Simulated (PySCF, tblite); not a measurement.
# C₆H₁₀GeOS: geometry, infrared bands and NMR shifts

Wanted: the infrared bands and NMR shifts of C₆H₁₀GeOS (`COC1=[CH][GeH2][C](SC)=C1`), by calculation.

Programs: tblite 0.8.0 and PySCF 2.14.0, with density-fitted response routines of our own. Each step states its level of theory. These are calculated values for one molecule in the gas phase, unless marked as measured. Atoms count from 0, in the outputs and in this text.

**1. Starting geometry**

19 atoms, charge 0, multiplicity 1; geometry from: force field or distance geometry start.

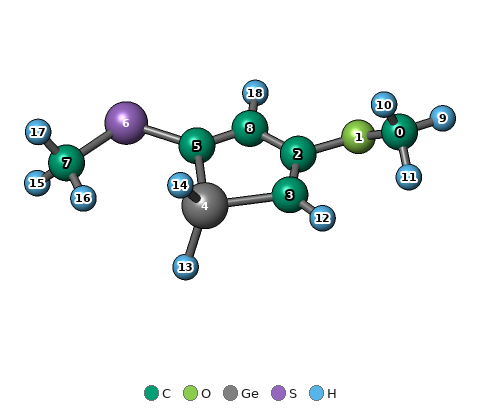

The starting geometry (carbon teal, oxygen green, germanium grey, sulfur purple, hydrogen blue), atoms numbered.

**2. Optimising the geometry with GFN2-xTB**

Job settings and geometry (Å):

```
{"job": {"kind": "relax", "xc": "GFN2-xTB", "basis": "xTB"}, "charge": 0, "multiplicity": 1}
C     -3.668900     0.686000     0.015500
O     -2.686900     0.355600     0.944200
C     -1.337900     0.057300     0.516400
C     -1.194700    -0.621000    -0.602800
Ge     0.722700    -0.813500    -0.844200
C      0.970700     0.196300     0.775300
S      2.598800     0.576800     1.413100
C      3.910200    -0.096600     0.360900
C     -0.212800     0.487100     1.228000
H     -4.621700     0.868600     0.569500
H     -3.360700     1.485100    -0.654800
H     -3.897500    -0.212200    -0.631600
H     -1.958300    -1.020600    -1.232700
H      1.187100    -2.264400    -0.749500
H      1.206900    -0.041900    -2.085100
H      4.612200    -0.711800     0.966900
H      3.497300    -0.733100    -0.443300
H      4.522000     0.724800    -0.060500
H     -0.298100     1.086800     2.186800
```

Command:

```bash
> OMP_NUM_THREADS=1 python probes_run.py task.json out
```

This one command runs all jobs of the session in turn.

Standard output:

```text
step      E/eV     max force
  0    -736.85457    4.743
  1    -737.32599    2.492
  2    -737.41300    0.573
  3    -737.44889    0.474
  4    -737.50028    0.547
  5    -737.52964    0.480
  6    -737.56724    0.501
  7    -737.59734    0.523
  8    -737.63018    0.469
  9    -737.66133    0.547
 10    -737.68449    0.434
 11    -737.69517    0.186
 12    -737.69951    0.149
 13    -737.70348    0.143
 14    -737.70906    0.224
 15    -737.71543    0.238
 16    -737.72090    0.164
 17    -737.72446    0.120
 18    -737.72684    0.119
 19    -737.72923    0.119
 20    -737.73188    0.143
 21    -737.73450    0.137
 22    -737.73713    0.122
 23    -737.74007    0.132
 24    -737.74364    0.152
 25    -737.74806    0.167
 26    -737.75294    0.161
 27    -737.75749    0.182
 28    -737.76176    0.175
 29    -737.76675    0.185
 30    -737.77317    0.256
 31    -737.78018    0.283
 32    -737.78610    0.212
 33    -737.79047    0.156
 34    -737.79417    0.132
 35    -737.79700    0.209
 36    -737.80064    0.196
 37    -737.80288    0.105
 38    -737.80450    0.063
 39    -737.80518    0.076
 40    -737.80719    0.092
 41    -737.80841    0.085
 42    -737.80981    0.090
 43    -737.81127    0.100
 44    -737.81288    0.100
 45    -737.81406    0.081
 46    -737.81486    0.069
 47    -737.81558    0.079
 48    -737.81646    0.105
 49    -737.81749    0.105
 50    -737.81834    0.076
 51    -737.81896    0.067
 52    -737.81959    0.075
 53    -737.82026    0.072
 54    -737.82074    0.049
 55    -737.82105    0.046
 56    -737.82137    0.045
 57    -737.82188    0.068
 58    -737.82260    0.074
 59    -737.82335    0.065
 60    -737.82401    0.075
 61    -737.82477    0.080
 62    -737.82604    0.122
 63    -737.82822    0.155
 64    -737.83085    0.147
 65    -737.83306    0.098
 66    -737.83486    0.114
 67    -737.83439    0.191
 68    -737.83756    0.149
 69    -737.83922    0.116
 70    -737.84239    0.100
 71    -737.84363    0.102
 72    -737.84507    0.086
 73    -737.84540    0.173
 74    -737.84712    0.077
 75    -737.84822    0.070
 76    -737.84969    0.044
 77    -737.84998    0.044
 78    -737.85061    0.055
 79    -737.85107    0.061
 80    -737.85162    0.059
 81    -737.85211    0.054
 82    -737.85268    0.050
 83    -737.85330    0.049
 84    -737.85387    0.053
 85    -737.85423    0.072
 86    -737.85459    0.050
 87    -737.85496    0.045
 88    -737.85546    0.033
 89    -737.85571    0.027
 90    -737.85603    0.037
 91    -737.85629    0.041
 92    -737.85667    0.034
 93    -737.85694    0.029
 94    -737.85710    0.020
 95    -737.85719    0.017
 96    -737.85724    0.015
 97    -737.85727    0.010
 98    -737.85729    0.010
```

The steps of the relaxation: (not every step is listed)

| step | energy from step 0 (eV) | largest force (eV/Å) |
| --- | --- | --- |
| 0 | 0.0000 | 4.7431 |
| 1 | -0.4714 | 2.4923 |
| 2 | -0.5584 | 0.5728 |
| 3 | -0.5943 | 0.4742 |
| 4 | -0.6457 | 0.5467 |
| 5 | -0.6751 | 0.4795 |
| 6 | -0.7127 | 0.5005 |
| 7 | -0.7428 | 0.5229 |
| 8 | -0.7756 | 0.4685 |
| 16 | -0.8663 | 0.1638 |
| 24 | -0.8891 | 0.1524 |
| 32 | -0.9315 | 0.2124 |
| 40 | -0.9526 | 0.0921 |
| 48 | -0.9619 | 0.1053 |
| 56 | -0.9668 | 0.0453 |
| 64 | -0.9763 | 0.1469 |
| 72 | -0.9905 | 0.0863 |
| 80 | -0.9971 | 0.0588 |
| 88 | -1.0009 | 0.0330 |
| 93 | -1.0024 | 0.0289 |
| 94 | -1.0025 | 0.0195 |
| 95 | -1.0026 | 0.0172 |
| 96 | -1.0027 | 0.0146 |
| 97 | -1.0027 | 0.0104 |
| 98 | -1.0027 | 0.0100 |

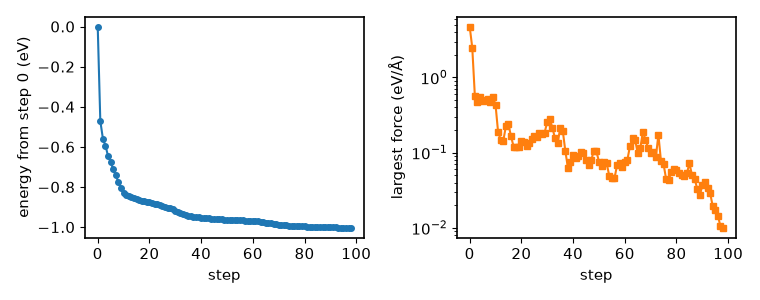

Energy and largest force along the relaxation.

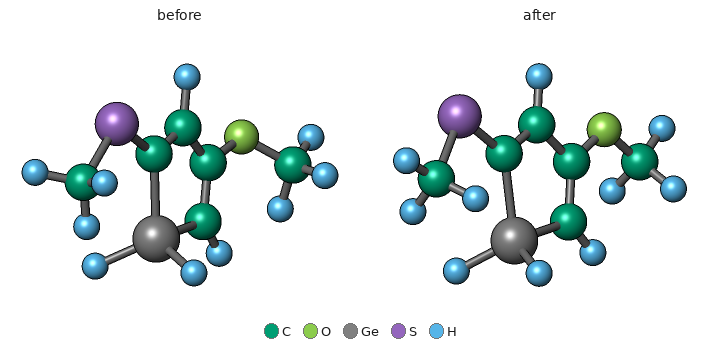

Before and after, at one scale.

Distances of close pairs at the start and the end, largest changes first:

| bond | before (Å) | after (Å) | change (Å) |
| --- | --- | --- | --- |
| O1–C2 | 1.446 | 1.352 | -0.094 |
| C2–C8 | 1.399 | 1.459 | +0.060 |
| C8–H18 | 1.134 | 1.078 | -0.056 |
| C5–S6 | 1.789 | 1.738 | -0.051 |
| Ge4–C5 | 1.925 | 1.971 | +0.046 |
| C5–C8 | 1.300 | 1.344 | +0.044 |
| C0–H11 | 1.130 | 1.095 | -0.035 |
| C2–C3 | 1.317 | 1.351 | +0.035 |

The next job starts from the end point, and lists it.

**3. Infrared spectrum with GFN2-xTB**

Job settings and geometry (Å):

```
{"job": {"kind": "ir", "xc": "GFN2-xTB", "basis": "xTB"}, "charge": 0, "multiplicity": 1}
C     -3.633902     0.546027     0.112495
O     -2.472896     0.725729     0.884646
C     -1.304717     0.278349     0.371517
C     -1.104742    -0.336651    -0.815090
Ge     0.770565    -0.739427    -0.983372
C      1.046629     0.123268     0.767204
S      2.515416     0.327207     1.674036
C      3.734728    -0.207879     0.439868
C     -0.150672     0.520138     1.230187
H     -4.453206     0.963781     0.694988
H     -3.558066     1.073359    -0.844290
H     -3.823668    -0.515660    -0.077201
H     -1.889770    -0.547235    -1.517350
H      1.166304    -2.192432    -0.970692
H      1.534241    -0.094097    -2.109323
H      4.709076    -0.155257     0.914863
H      3.518594    -1.230170     0.137254
H      3.699103     0.462321    -0.415700
H     -0.312822     1.007880     2.178269
```

Standard output:

```text
mode    cm-1     km/mol
  1      41.3      4.23
  2      89.8      1.16
  3     130.2      0.04
  4     148.9      0.46
  5     164.2      0.66
  6     206.6      0.70
  7     210.9      2.97
  8     230.9      0.41
  9     256.2      2.01
 10     289.4      0.95
 11     332.5     20.18
 12     358.1      9.47
 13     459.7     61.53
 14     511.0     27.20
 15     524.0     10.95
 16     570.6      6.52
 17     600.6     39.87
 18     604.1     64.82
 19     689.4     46.85
 20     728.9      7.29
 21     768.2     33.75
 22     828.2    180.98
 23     836.0     23.92
 24     904.1     80.18
 25     939.6      2.03
 26     943.1     10.10
 27     975.8      8.88
 28    1048.1      4.28
 29    1124.5      2.29
 30    1129.6    108.01
 31    1165.6     37.69
 32    1182.1     26.21
 33    1295.0    187.63
 34    1310.3      1.94
 35    1399.6      1.94
 36    1432.5     12.65
 37    1443.2      9.68
 38    1466.2      6.47
 39    1481.6      3.78
 40    1533.1    143.23
 41    1590.0    234.53
 42    1927.1    257.26
 43    1980.6    462.61
 44    2929.3     39.35
 45    2944.7     27.48
 46    3000.1      5.25
 47    3009.1      7.86
 48    3029.0     18.07
 49    3058.4      3.85
 50    3096.9     23.75
 51    3117.8     31.05
```

The strongest bands and the atoms that carry them (share of the mass-weighted mode):

| cm⁻¹ | km/mol | atoms |
| --- | --- | --- |
| 828 | 181.0 | H13 46 %, H14 45 % |
| 904 | 80.2 | C5 39 % |
| 1130 | 108.0 | H12 39 %, O1 24 %, C0 15 % |
| 1295 | 187.6 | C2 50 %, C8 15 %, H12 10 % |
| 1533 | 143.2 | C8 30 %, C5 27 %, C2 26 %, C3 14 % |
| 1590 | 234.5 | C2 36 %, C8 23 %, C3 18 %, C5 18 % |
| 1927 | 257.3 | H14 50 %, H13 49 % |
| 1981 | 462.6 | H13 50 %, H14 49 % |

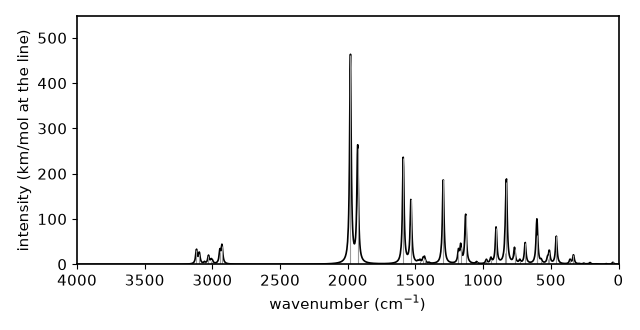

The infrared spectrum from these modes, unscaled. Lines are broadened to a width of 14 cm⁻¹ (Lorentzian).

**4. NMR shieldings: PBE0/pcSseg-1**

Settings changed since step 3:

```diff
@@ -1,2 +1,2 @@
-{"job": {"kind": "ir", "xc": "GFN2-xTB", "basis": "xTB"}, "charge": 0, "multiplicity": 1}
+{"job": {"kind": "nmr", "xc": "PBE0", "basis": "pcSseg-1"}, "charge": 0, "multiplicity": 1}
 C     -3.633902     0.546027     0.112495
```

Level: GIAO PBE0/pcSseg-1 NMR shielding, non-relativistic, gas phase.

Standard output:

```text
coarse grid: 74712 points
cycle   1  E = -2783.8767307014  dE =  6.770e-01  |g| = 1.010e+00  |ddm| = 4.323e+00
cycle   2  E = -2783.8076812130  dE =  6.905e-02  |g| = 1.129e+00  |ddm| = 1.396e+00
cycle   3  E = -2783.9787621131  dE = -1.711e-01  |g| = 1.771e-01  |ddm| = 9.532e-01
cycle   4  E = -2783.9839807674  dE = -5.219e-03  |g| = 8.920e-02  |ddm| = 2.302e-01
cycle   5  E = -2783.9855946693  dE = -1.614e-03  |g| = 1.940e-02  |ddm| = 8.679e-02
cycle   6  E = -2783.9856806788  dE = -8.601e-05  |g| = 5.240e-03  |ddm| = 1.987e-02
cycle   7  E = -2783.9856861252  dE = -5.446e-06  |g| = 1.019e-03  |ddm| = 5.154e-03
final grid: 156960 points
cycle   8  E = -2783.9856734099  dE =  1.354e-07  |g| = 1.358e-03  |ddm| = 3.144e-03
cycle   9  E = -2783.9856726739  dE =  7.360e-07  |g| = 2.203e-03  |ddm| = 3.432e-03
cycle  10  E = -2783.9856738140  dE = -1.140e-06  |g| = 2.773e-04  |ddm| = 2.227e-03
cycle  11  E = -2783.9856738301  dE = -1.614e-08  |g| = 5.373e-05  |ddm| = 2.725e-04
cycle  12  E = -2783.9856738307  dE = -5.716e-10  |g| = 1.236e-05  |ddm| = 5.666e-05
converged SCF energy = -2783.9856738307

GIAO shielding tensors (ppm)
atom      isotropic    diamagn.    paramagn.     s11        s22        s33       span
  0 C      130.513     243.682    -113.169    102.101    110.563    178.873     76.772
  1 O      196.532     396.506    -199.974     45.715    252.380    291.501    245.785
  2 C        7.807     256.444    -248.638    -91.918     39.598     75.740    167.658
  3 C      108.154     263.474    -155.321     43.507    103.800    177.154    133.648
  4 Ge    1483.911    2756.294   -1272.383   1390.915   1449.578   1611.240    220.325
  5 C       25.183     265.840    -240.657    -59.069      5.986    128.633    187.701
  6 S      455.197    1056.275    -601.078    267.278    420.849    677.464    410.186
  7 C      162.562     252.614     -90.052    139.065    163.368    185.253     46.188
  8 C       50.996     251.681    -200.685    -47.554     74.064    126.478    174.031
  9 H       27.632      26.594       1.038     23.391     25.952     33.554     10.164
 10 H       28.017      28.673      -0.656     24.664     25.862     33.523      8.859
 11 H       28.007      28.419      -0.411     24.634     25.872     33.516      8.882
 12 H       27.714      34.022      -6.309     23.628     29.131     30.382      6.755
 13 H       26.927      30.081      -3.154     20.052     22.255     38.474     18.422
 14 H       26.954      30.346      -3.392     19.882     22.570     38.411     18.530
 15 H       29.589      27.462       2.127     24.299     26.362     38.107     13.808
 16 H       29.393      30.886      -1.493     24.841     28.745     34.592      9.750
 17 H       29.215      30.803      -1.588     25.112     27.474     35.060      9.948
 18 H       25.336      33.066      -7.730     22.347     23.791     29.871      7.524
```

It took 1.7 min on 1 thread of Arm Neoverse N1, shared host; peak memory 1.1 GiB.

Shifts follow as δ = σ(reference) − σ, with reference shieldings (ppm) from runs at the same level and on the same kind of geometry: ¹H TMS 31.72, ¹³C TMS 186.9, ¹⁷O H2O 336.1, ³³S CS2 504, ⁷³Ge GeMe4 1331. The references are single molecules in the gas phase, so shifts against H2O, NH3, PH3, H3PO4 or CFCl3 are not on the usual liquid scales and can be off by tens of ppm. Atoms listed in one row are averaged.

| atoms | environment | σ (ppm) | δ (ppm) |
| --- | --- | --- | --- |
| C2 | alkene carbon bearing oxygen | 7.8 | 179.1 |
| C5 | fully substituted alkene carbon | 25.2 | 161.7 |
| C8 | alkene CH | 51.0 | 135.9 |
| C3 | β carbon of an enol-ether or enamine type C=C | 108.2 | 78.8 |
| C0 | methyl carbon bonded to O | 130.5 | 56.4 |
| C7 | methyl carbon bonded to S | 162.6 | 24.4 |
| H18 | hydrogen on an alkene CH | 25.34 | 6.38 |
| H13, H14 | hydrogen on a germanium bonded to 2 C, in a 5-membered ring | 26.94 | 4.78 |
| H12 | hydrogen on a β carbon of an enol-ether or enamine type C=C | 27.71 | 4.00 |
| H9, H10, H11 | hydrogen on a methyl carbon bonded to O | 27.89 | 3.83 |
| H15, H16, H17 | hydrogen on a methyl carbon bonded to S | 29.40 | 2.32 |
| O1 | ether oxygen | 196.5 | 139.5 |
| Ge4 | germanium bonded to 2 C, 2 H, in a 5-membered ring | 1484 | -153 |
| S6 | sulfide sulfur | 455 | 49 |

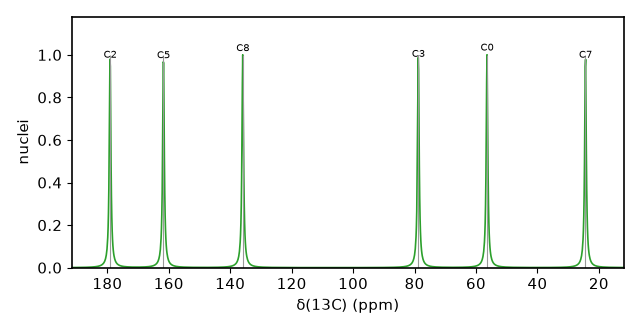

¹³C lines at the computed shifts, without couplings. Lines are broadened to a width of 0.62 ppm (Lorentzian).

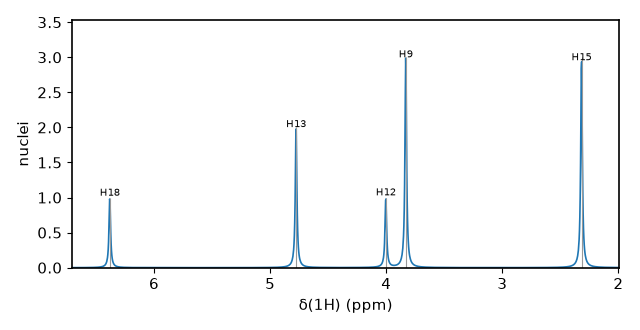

¹H lines at the computed shifts, without couplings. Lines are broadened to a width of 0.02 ppm (Lorentzian).

The run also stored atomic charges by several schemes (e):

| atoms | Mulliken | IAO | Hirshfeld | ESP fit |
| --- | --- | --- | --- | --- |
| C0 | -0.04 | -0.21 | -0.03 | -0.07 |
| O1 | -0.48 | -0.32 | -0.10 | -0.34 |
| C2 | 0.22 | 0.22 | 0.07 | 0.59 |
| C3 | -0.48 | -0.54 | -0.21 | -0.76 |
| Ge4 | 0.65 | 0.63 | 0.32 | 0.55 |
| C5 | -0.59 | -0.35 | -0.10 | -0.05 |
| S6 | 0.10 | 0.20 | 0.03 | -0.09 |
| C7 | -0.40 | -0.50 | -0.12 | -0.46 |
| C8 | 0.00 | -0.20 | -0.09 | -0.46 |

ESP fit charges:

C0 -0.07; O1 -0.34; C2 0.59; C3 -0.76; Ge4 0.55; C5 -0.05; S6 -0.09; C7 -0.46; C8 -0.46; H9 0.11; H10 0.08; H11 0.08; H12 0.24; H13 -0.09; H14 -0.09; H15 0.22; H16 0.14; H17 0.16; H18 0.23

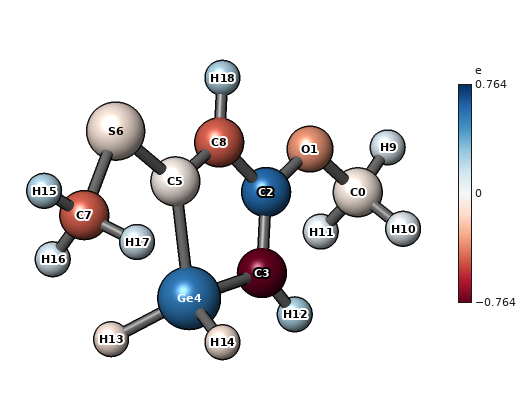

ESP fit charges, as colours on the atoms.

Mayer bond orders: C0–O1 0.91, O1–C2 1.04, C2–C3 1.66, C3–Ge4 0.93, Ge4–C5 0.75, C5–S6 1.07, S6–C7 1.00, C5–C8 1.68, C8–C2 1.11.

Ring of atoms C2, C3, Ge4, C5, C8: NICS(0) -2.0, NICS(1) -2.5, NICS(1)zz 1.8 ppm (means of both faces).

**5. Results**

| quantity | value |
| --- | --- |
| strongest single infrared mode (GFN2-xTB) | 1981 cm⁻¹, 463 km/mol |
| zero-point energy (GFN2-xTB) | 85.8 kcal/mol |
| ¹³C shifts against TMS (PBE0/pcSseg-1) | 179.1, 161.7, 135.9, 78.8, 56.4, 24.4 ppm |
| ¹H shifts against TMS (PBE0/pcSseg-1, means over atoms taken as alike) | 6.38, 4.78, 4.00, 3.83, 2.32 ppm |
| ¹⁷O shifts against H2O (PBE0/pcSseg-1) | 139.5 ppm |
| ⁷³Ge shifts against GeMe4 (PBE0/pcSseg-1) | -153 ppm |
| ³³S shifts against CS2 (PBE0/pcSseg-1) | 49 ppm |

Over 98 steps the energy fell by 1.003 eV; of the close pairs, O1–C2 changed most, 1.446 to 1.352 Å. No mode is imaginary among the 51: a minimum at this level. The strongest single mode, at 1981 cm⁻¹, moves mainly H13 and H14. GFN2-xTB is a fitted tight-binding method: band positions and strengths are rough. Its intensities can rank the bands wrongly. H18 (hydrogen on an alkene CH) lies farthest downfield among hydrogen, at 6.38 ppm; a vinylic proton, deshielded by the sp2 carbon and the C=C anisotropy. At PBE0/pcSseg-1: The largest span, 410 ppm, is at S6, where the paramagnetic term is -601 ppm. Spin-orbit coupling is left out, which matters for shieldings and couplings at and beside the heavy atoms.
